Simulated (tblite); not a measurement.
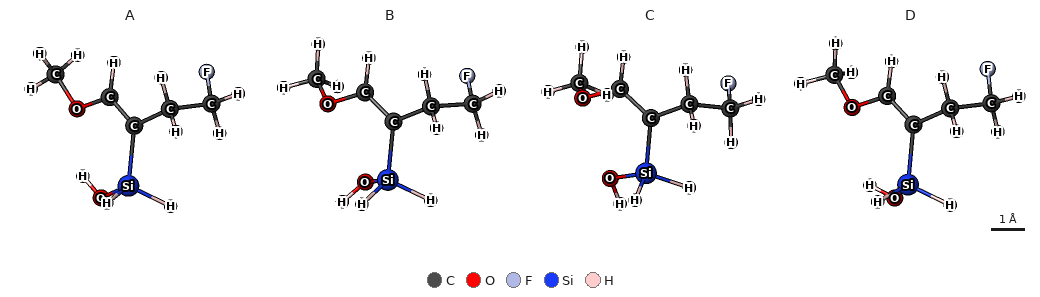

4 geometries from one relaxation of C₅H₁₁FO₂Si, in shuffled order. The picture is a ball-and-stick view, seen at a tilt.

All numbers below come from GFN2-xTB geometry optimisation, gas phase in tblite 0.8.0. 

Put them in the order of the run, from the start to the converged end.

C, B, D, A. They are steps 0, 38, 69, 170, at +0.791 eV, +0.221 eV, +0.043 eV relative to the last. The largest move after the best rigid fit is that of an H atom, 1.27 Å. Largest moves by element: H 1.27 Å, O 0.93 Å, C 0.71 Å, Si 0.50 Å, F 0.43 Å. Some distances before and after: O–Si 1.692 → 1.621 Å, C–Si 1.835 → 1.887 Å, H–O 1.001 → 0.956 Å, C–H 1.122 → 1.095 Å. Among the angles between lasting bonds that change: Si–O–H 106.4° → 117.7°, O–C–H 112.7° → 106.6°, H–Si–H 106.1° → 111.0°. Among other motions, groups turn about O–Si by about 175°, C–O by about 75°, C–C by about 30°. The energy falls by 0.791 eV in 170 geometry steps.

Cost: the GFN2-xTB geometry optimisation behind this (20 atoms in its input) took 1.4 s (wall time) on one thread of Arm Neoverse V1, with a peak memory of 0.18 GiB. The host was shared with other jobs.
